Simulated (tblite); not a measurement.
C₂H₆Si₂: molecular dynamics (part 2 of 2)

The same run, continued: C₂H₆Si₂, SMILES [SiH3]C#C[SiH3]; GFN2-xTB Langevin dynamics, gas phase (tblite 0.8.0). 

Geometry of the input (Å):
```
Si 2.4231  -0.3916  0.2037
C  0.5987  -0.0963  0.2473
C  -0.5969  0.0967  0.2755
Si -2.4214  0.3926  0.3175
H  2.6673  -1.8082  0.4885
H  2.9146  -0.0430  -1.1321
H  3.0508  0.4559  1.2212
H  -3.0479  -0.4496  -0.7054
H  -2.6643  1.8108  0.0390
H  -2.9151  0.0374  1.6511
```

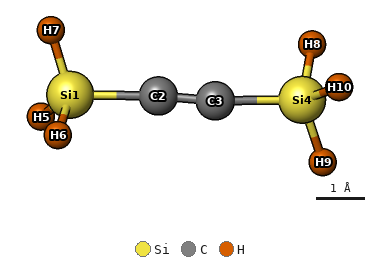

The geometry at step 31 of the log (ball-and-stick view, seen at a tilt; atoms are numbered from 1 in the order of the input).

Trajectory as extended XYZ, continued:
```
10
Properties=species:S:1:pos:R:3:forces:R:3 step=21 time_fs=525.0 energy=-291.71619 temperature=204.2
Si    2.4949   -0.2110    0.2598   -0.3144   1.3234   0.5341
C     0.6425   -0.3094    0.3652   -0.9546  -0.0247  -0.1074
C    -0.5773   -0.4067    0.4022    1.7774   0.3955  -0.1776
Si   -2.4047   -0.3725    0.2921   -0.0131  -1.0594  -0.6312
H     2.9499   -1.5421    0.4247    0.4407  -0.9800  -0.1196
H     2.9620    0.5518   -0.9133   -0.1682  -0.3006   0.0152
H     2.9852    0.5719    1.4350   -0.1862  -0.1810  -0.2473
H    -2.7220   -1.6322    1.0206   -0.2855   0.3994  -0.1958
H    -2.7335   -0.4335   -1.1748    0.0159  -0.0337   0.5988
H    -2.8858    0.8550    0.8502   -0.3119   0.4612   0.3309
10
Properties=species:S:1:pos:R:3:forces:R:3 step=22 time_fs=550.0 energy=-291.59496 temperature=146.2
Si    2.5025   -0.2614    0.2990   -0.2193  -0.6280  -1.1245
C     0.6437   -0.3004    0.2480    0.8751  -0.0418   0.2298
C    -0.5317   -0.3640    0.5148   -1.1588  -0.2105  -0.3600
Si   -2.3905   -0.3335    0.3204    0.3366   1.2494   0.1837
H     2.9920   -1.6350   -0.0910   -0.1758   0.5232   0.3474
H     2.9461    0.6034   -0.8300   -0.0534  -0.0289   0.4949
H     2.8067    0.1117    1.6601    0.3036   0.1576   0.2449
H    -3.2267   -1.3160    0.9598   -0.0494  -0.4390   0.4149
H    -2.6757   -0.5230   -1.1235    0.1043   0.2956   0.2402
H    -2.6967    1.0230    1.0070    0.0372  -0.8776  -0.6712
10
Properties=species:S:1:pos:R:3:forces:R:3 step=23 time_fs=575.0 energy=-291.72694 temperature=244.7
Si    2.4827   -0.3189    0.2911    0.5027  -0.3957   0.5998
C     0.6555   -0.3437    0.3695    0.0473  -0.1312   0.1190
C    -0.5468   -0.4302    0.4518    0.5612   0.1845   0.0044
Si   -2.3463   -0.2453    0.4092   -0.9197  -0.0503  -0.2733
H     2.9903   -1.5521   -0.2836   -0.0206  -0.2527  -0.1874
H     2.8745    0.8125   -0.4819    0.1807   0.6776  -0.5455
H     3.1191   -0.1863    1.6113   -0.2051  -0.0006   0.0497
H    -2.9359   -1.3132    1.1910   -0.1271  -0.3104   0.0466
H    -2.7433   -0.1474   -0.9875   -0.0318  -0.3494  -0.3348
H    -2.8645    1.0022    0.8967    0.0124   0.6283   0.5215
10
Properties=species:S:1:pos:R:3:forces:R:3 step=24 time_fs=600.0 energy=-291.65454 temperature=182.2
Si    2.5600   -0.3824    0.3049   -1.0790   1.1266   1.0255
C     0.6904   -0.4618    0.5587   -0.9790   0.0995  -0.8003
C    -0.5265   -0.4176    0.3800    1.1049  -0.0620   0.4702
Si   -2.3972   -0.2388    0.4434    0.7072  -1.0835   0.2745
H     2.9914   -1.4610   -0.5159    0.2985  -0.6562  -0.4368
H     2.7741    0.9369   -0.3883    0.0561  -0.5402   0.3426
H     3.0911   -0.4322    1.7079   -0.0095   0.0468  -0.6213
H    -3.0076   -1.4839    1.0506    0.2766   0.5729  -0.2268
H    -2.8484   -0.1974   -0.9488   -0.0776   0.2704   0.0722
H    -2.5396    0.8733    1.3714   -0.2981   0.2257  -0.0998
10
Properties=species:S:1:pos:R:3:forces:R:3 step=25 time_fs=625.0 energy=-291.64756 temperature=222.3
Si    2.5030   -0.4291    0.2975    0.7927  -0.1010  -1.5845
C     0.6868   -0.5471    0.4688    1.7419   0.0401  -0.0373
C    -0.4905   -0.3680    0.4140   -2.7763   0.0944   0.2800
Si   -2.3534   -0.2578    0.5647    0.0469   1.1120  -0.1347
H     2.9094   -1.4289   -0.8037   -0.2753   0.6984   0.7010
H     2.9847    0.9488   -0.0285   -0.3583  -0.3794  -0.0838
H     3.1864   -0.7369    1.5016    0.3404  -0.3981   0.9405
H    -3.0044   -1.4346    1.1084    0.0746  -0.2415   0.1660
H    -2.8512   -0.0579   -0.8232    0.1134   0.0058   0.3306
H    -2.7006    0.9662    1.4353    0.3000  -0.8308  -0.5775
10
Properties=species:S:1:pos:R:3:forces:R:3 step=26 time_fs=650.0 energy=-291.70458 temperature=227.2
Si    2.5245   -0.4556    0.2990   -0.5537  -0.3921   0.6068
C     0.6673   -0.5340    0.3134    1.0752   0.0019   0.0211
C    -0.5176   -0.4169    0.4882   -0.0390   0.2600  -0.2010
Si   -2.3184   -0.2455    0.6488   -0.6866  -0.3879   0.7530
H     3.0525   -1.1415   -0.8469    0.2091  -0.3691  -0.4491
H     2.7781    0.9570    0.1279    0.2529   0.3979   0.1663
H     2.9664   -1.1235    1.5575   -0.0221   0.3465  -0.3656
H    -2.5956   -1.4806    1.4257   -0.2773   0.2061  -0.2374
H    -2.9858   -0.0701   -0.6149   -0.1332  -0.2282  -0.5591
H    -2.7814    0.9148    1.4017    0.1748   0.1648   0.2651
10
Properties=species:S:1:pos:R:3:forces:R:3 step=27 time_fs=675.0 energy=-291.65624 temperature=222.2
Si    2.5275   -0.4667    0.2719    0.3764   0.0863   0.9393
C     0.6846   -0.4635    0.2133   -2.8850   0.1381   0.7980
C    -0.5316   -0.4004    0.4696    2.2312  -0.3575  -0.6289
Si   -2.3864   -0.2480    0.7595    0.6569  -0.8983  -0.9803
H     3.1318   -0.9769   -0.9510   -0.0288  -0.0498  -0.0948
H     2.9759    0.9212    0.5720   -0.1227  -0.2851  -0.2105
H     2.9437   -1.2779    1.4882   -0.2316   0.2695  -0.6784
H    -3.0330   -1.4334    1.3712    0.2837   0.2813   0.0532
H    -2.9883   -0.1531   -0.5961    0.0859   0.1637   0.3169
H    -2.3639    0.9407    1.5465   -0.3660   0.6518   0.4854
10
Properties=species:S:1:pos:R:3:forces:R:3 step=28 time_fs=700.0 energy=-291.63828 temperature=183.7
Si    2.4797   -0.3947    0.2743    0.0974   0.4576  -1.4372
C     0.6288   -0.3663    0.3020    1.8449   0.1118  -0.0993
C    -0.5542   -0.3881    0.4691   -1.8573   0.4182   0.2654
Si   -2.3705   -0.2026    0.7654   -0.8205   0.9406   0.4305
H     2.9169   -0.7945   -1.1210   -0.2261   0.1786   0.6293
H     3.0625    0.9422    0.5379   -0.2173  -0.2946   0.0813
H     2.8510   -1.4204    1.1892    0.3314  -0.5128   0.6352
H    -2.7474   -1.4917    1.3031   -0.2050  -0.3783   0.0207
H    -3.0901    0.2016   -0.4760    0.3357  -0.2269   0.2785
H    -2.8831    0.8264    1.8343    0.7169  -0.6943  -0.8044
10
Properties=species:S:1:pos:R:3:forces:R:3 step=29 time_fs=725.0 energy=-291.71488 temperature=234.0
Si    2.4572   -0.3403    0.2551   -0.7958   0.2347   1.0203
C     0.5987   -0.3108    0.3919    2.5175  -0.2112  -0.3794
C    -0.5772   -0.2780    0.5772   -1.3173  -0.1340   0.0728
Si   -2.3858   -0.1954    0.7574   -0.2213  -1.2123  -0.4134
H     2.9058   -0.6273   -1.0573    0.2630  -0.1965  -0.9733
H     2.8012    1.0123    0.6769    0.2457   0.1395   0.0219
H     2.9448   -1.3469    1.1973    0.0606  -0.0348   0.0398
H    -2.9322   -1.5648    0.9359    0.0846   0.3273   0.0360
H    -2.8696    0.3665   -0.4686   -0.3778   0.3067  -0.5324
H    -2.5160    0.6428    1.8783   -0.4593   0.7806   1.1077
10
Properties=species:S:1:pos:R:3:forces:R:3 step=30 time_fs=750.0 energy=-291.69995 temperature=168.7
Si    2.4377   -0.3381    0.2853    0.7744  -0.7793  -0.5680
C     0.6063   -0.3211    0.3839   -2.6306   0.5193   0.7781
C    -0.6010   -0.1576    0.6075    1.6556  -0.5310  -0.4860
Si   -2.4725   -0.1756    0.7318    0.0046   0.5272   0.7701
H     2.7238   -0.5285   -1.1920   -0.0600   0.0165   0.7355
H     3.0599    0.9000    0.7265   -0.0625   0.2372   0.0792
H     3.0270   -1.4465    1.1332   -0.3986   0.4608  -0.4622
H    -2.9973   -1.5464    0.7127    0.1571   0.0222   0.0194
H    -3.0329    0.5694   -0.4001    0.0927   0.0049  -0.0117
H    -2.9485    0.5134    2.0299    0.4674  -0.4777  -0.8544
10
Properties=species:S:1:pos:R:3:forces:R:3 step=31 time_fs=775.0 energy=-291.75456 temperature=187.1
Si    2.3783   -0.3344    0.2586   -0.3234   0.6630  -0.3778
C     0.5280   -0.2701    0.4598    1.0223  -0.0203  -0.2111
C    -0.6557   -0.1151    0.6182   -0.6490   0.0784   0.1051
Si   -2.4941   -0.1377    0.7507   -0.5056   0.4907   0.4000
H     2.7626   -0.5496   -1.1746   -0.1837   0.2570   0.5110
H     2.8069    0.9621    0.8723    0.0439  -0.4467  -0.3389
H     2.8593   -1.4679    0.9988    0.2280  -0.4188   0.3610
H    -2.8001   -1.5514    0.5905   -0.2067  -0.1815  -0.1957
H    -3.0566    0.7879   -0.2804    0.1847  -0.3864   0.3217
H    -3.0466    0.2448    2.1034    0.3896  -0.0355  -0.5752
10
Properties=species:S:1:pos:R:3:forces:R:3 step=32 time_fs=800.0 energy=-291.72132 temperature=141.9
Si    2.3189   -0.3093    0.2423   -0.5673  -0.0669   0.7113
C     0.4825   -0.1897    0.5006    2.6244  -0.1978  -0.2760
C    -0.7003   -0.0891    0.5715   -1.7993  -0.1612   0.0086
Si   -2.5170   -0.1156    0.7837   -0.2475  -0.0814  -0.8191
H     2.5422   -0.3443   -1.1638    0.1641  -0.2627  -0.8744
H     2.9277    0.9093    0.7097    0.2366   0.4461   0.3108
H     2.7989   -1.4551    1.0163    0.0356  -0.0514  -0.1036
H    -3.1350   -1.4008    0.3970    0.1644   0.1445   0.2376
H    -3.0056    0.8939   -0.1539   -0.1777   0.1250   0.0011
H    -2.6028    0.2928    2.1484   -0.4333   0.1058   0.8037
10
Properties=species:S:1:pos:R:3:forces:R:3 step=33 time_fs=825.0 energy=-291.67602 temperature=182.3
Si    2.2675   -0.2891    0.1856    0.5179   0.0684   0.0246
C     0.4559   -0.1365    0.5017   -2.9154  -0.1080  -0.3280
C    -0.7870   -0.1545    0.4375    2.3076   0.2401   0.6428
Si   -2.6224   -0.0921    0.7911   -0.2049  -0.1812   0.6581
H     2.3877   -0.4523   -1.2846    0.0551   0.0418   0.3250
H     3.0340    0.8914    0.6812   -0.3552  -0.2375  -0.2111
H     2.8246   -1.4492    0.9201   -0.2099   0.1230  -0.1817
H    -3.1753   -1.3866    0.3178    0.1304   0.3432   0.0263
H    -3.2853    1.0834    0.2155    0.1842  -0.0772  -0.2756
H    -3.0058    0.0605    2.2605    0.4902  -0.2126  -0.6804
10
Properties=species:S:1:pos:R:3:forces:R:3 step=34 time_fs=850.0 energy=-291.78245 temperature=229.5
Si    2.1835   -0.2256    0.1010   -0.5540   0.2919  -0.5753
C     0.3395   -0.2018    0.3791    1.8372  -0.1185  -0.1881
C    -0.8497   -0.1387    0.5026   -1.5626  -0.2020   0.2066
Si   -2.6952   -0.1373    0.7410    0.6849   0.2022  -0.5949
H     2.3512   -0.4364   -1.3638    0.0301   0.1377   0.3486
H     2.6739    1.0769    0.5638    0.0708  -0.0388  -0.0594
H     2.8442   -1.3087    0.7902    0.1039  -0.2940   0.2761
H    -3.3126   -1.2633    0.0435   -0.0425  -0.0211  -0.0685
H    -3.0120    1.1473    0.0960   -0.3182  -0.0849   0.2245
H    -2.8658   -0.3020    2.1635   -0.2497   0.1275   0.4305
10
Properties=species:S:1:pos:R:3:forces:R:3 step=35 time_fs=875.0 energy=-291.73438 temperature=185.1
Si    2.1129   -0.1246    0.0580   -0.6285   0.1368   0.4255
C     0.2509   -0.2595    0.2610    1.0164   0.2558   0.1132
C    -0.9223   -0.2040    0.5459    0.4140   0.1091  -0.0551
Si   -2.7286   -0.1995    0.7440   -1.1826   0.5270  -0.3189
H     2.3788   -0.1701   -1.3504    0.1246  -0.1293  -0.6660
H     2.6117    1.1856    0.5239   -0.1485  -0.2192   0.1209
H     2.7117   -1.2587    0.7603    0.0379   0.0291   0.0573
H    -3.1697   -1.1042   -0.3264   -0.1241  -0.1371   0.2003
H    -3.4317    1.0967    0.4894    0.4285  -0.2141  -0.0701
H    -3.1164   -0.4654    2.1192    0.0623  -0.3582   0.1929
10
Properties=species:S:1:pos:R:3:forces:R:3 step=36 time_fs=900.0 energy=-291.70346 temperature=155.1
Si    2.0596   -0.0421   -0.0329    0.7997  -0.7909   0.2585
C     0.2769   -0.1991    0.3103   -2.9979   0.0149   0.5899
C    -0.9312   -0.2029    0.5778    1.7818  -0.1335  -0.5917
Si   -2.7961   -0.2504    0.7548    0.5650  -1.3432   0.3308
H     2.3228   -0.1735   -1.4705   -0.0531   0.2450   0.0432
H     2.4763    1.1727    0.6553    0.1415   0.2035  -0.1424
H     2.7534   -1.2081    0.6090   -0.2158   0.3729  -0.1580
H    -3.3333   -1.0664   -0.3666    0.0960   0.4318   0.0982
H    -3.1492    1.1440    0.8143   -0.3420   0.3454   0.0235
H    -3.1690   -1.0991    1.9593    0.2248   0.6541  -0.4521
10
Properties=species:S:1:pos:R:3:forces:R:3 step=37 time_fs=925.0 energy=-291.72907 temperature=206.6
Si    2.0131    0.0226   -0.0721   -0.0980   0.6053   0.1626
C     0.1998   -0.0875    0.3383    3.5432   0.2741  -0.6628
C    -0.9486   -0.1699    0.6058   -2.6908  -0.1014   0.4903
Si   -2.7705   -0.2948    0.7298   -0.3844   1.0483  -0.3225
H     2.0688    0.0570   -1.5342    0.0747  -0.2365  -0.0747
H     2.5827    1.3520    0.3351   -0.2341  -0.5406   0.0616
H     2.6874   -1.1053    0.5869   -0.0090   0.1230  -0.1337
H    -3.2475   -0.5589   -0.6268   -0.0853  -0.2355  -0.0139
H    -3.3612    1.0229    1.1018    0.1999  -0.3280   0.0233
H    -3.0114   -1.2726    1.7392   -0.3162  -0.6088   0.4698
10
Properties=species:S:1:pos:R:3:forces:R:3 step=38 time_fs=950.0 energy=-291.79297 temperature=179.9
Si    1.9570    0.0715   -0.1309    0.3004  -0.1780  -0.0039
C     0.1876    0.0785    0.3567   -1.1293  -0.1598   0.0084
C    -1.0063   -0.0752    0.5558    0.7587   0.0401  -0.2309
Si   -2.8248   -0.3256    0.7235   -0.6956   0.1010   0.3370
H     2.1116   -0.1508   -1.5711   -0.1019   0.1291  -0.0074
H     2.6326    1.2644    0.3428    0.0347   0.3232  -0.0214
H     2.5450   -1.0610    0.5650    0.1256  -0.2762   0.1367
H    -3.5077   -0.4482   -0.5713    0.2091   0.1331  -0.1048
H    -3.3947    0.8421    1.4527    0.2145  -0.2919  -0.1634
H    -3.1935   -1.5771    1.4196    0.2839   0.1794   0.0496
10
Properties=species:S:1:pos:R:3:forces:R:3 step=39 time_fs=975.0 energy=-291.69990 temperature=127.8
Si    1.9258    0.0679   -0.1005   -0.2185  -0.2355  -0.0452
C     0.1481    0.2330    0.4381   -0.5672  -0.5664  -0.2610
C    -1.0528    0.0051    0.4801    0.5334   0.2533   0.2565
Si   -2.8752   -0.3725    0.7010    1.3343  -0.9233  -0.0855
H     1.8364   -0.0987   -1.5637    0.0668  -0.0535   0.1211
H     2.6722    1.2816    0.1798    0.0893   0.2111   0.1433
H     2.6125   -1.1018    0.5177   -0.3010   0.3281  -0.1205
H    -3.3627   -0.4170   -0.6641   -0.3231   0.0332  -0.1837
H    -3.4549    0.6293    1.5462   -0.3487   0.3110   0.3251
H    -2.8117   -1.7671    1.2776   -0.2652   0.6420  -0.1502
10
Properties=species:S:1:pos:R:3:forces:R:3 step=40 time_fs=1000.0 energy=-291.70397 temperature=166.7
Si    1.8728    0.0766   -0.0003    1.1508   0.1567   0.0614
C     0.1211    0.2466    0.3932   -1.9883   0.0644   0.0948
C    -1.0887    0.1437    0.5133    1.0343  -0.0330  -0.1149
Si   -2.8370   -0.3832    0.6550   -0.4144   0.2988   0.4749
H     1.9781   -0.2301   -1.4367    0.0771  -0.0840   0.1527
H     2.5783    1.3622    0.2632   -0.1062  -0.4266   0.0079
H     2.2103   -1.0416    0.9205    0.2753   0.2547  -0.3224
H    -3.4663   -0.3140   -0.6477   -0.0563  -0.1594  -0.3433
H    -3.5774    0.5460    1.5125    0.0252   0.0833   0.0924
H    -2.8580   -1.6913    1.3035    0.0024  -0.1549  -0.1035
```

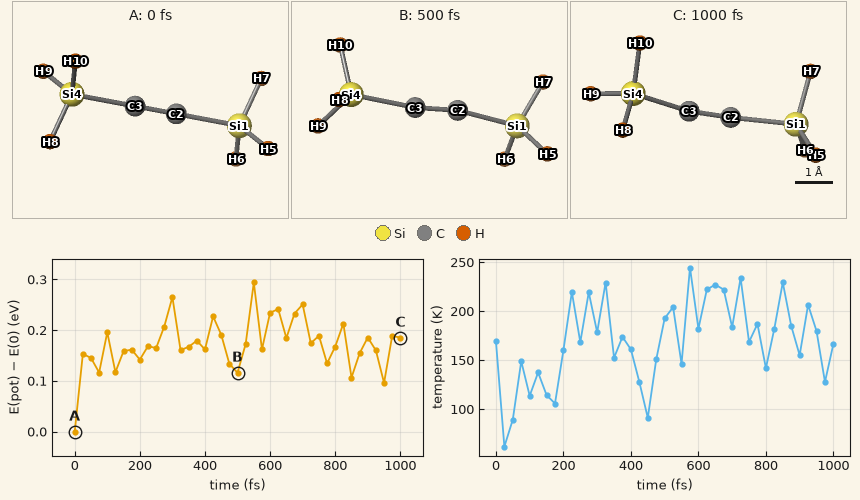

Frames of the molecular dynamics (ball-and-stick, seen at a tilt) above the curves, on which the letters mark them. The trajectory kept here has 41 frames over 1000 fs. The temperature starts at 170 K, ranges from 62 to 245 K and averages 190 K over the second half. The potential energy ends 0.185 eV above its first value. After an unweighted best fit of the last frame on the first, the root-mean-square displacement is 0.49 Å.

Summary:

```json
{"quantity": "outcome", "value": "finished"}
{"quantity": "mean temperature over the second half", "value": "190 K"}
{"quantity": "trajectory", "value": "41 frames kept, 1000 fs"}
{"quantity": "wall time", "value": "6.5 s"}
{"quantity": "peak memory", "value": "0.18 GiB"}
```

Hardware used: one thread of Intel Xeon Platinum 8488C. The host was shared with other jobs.
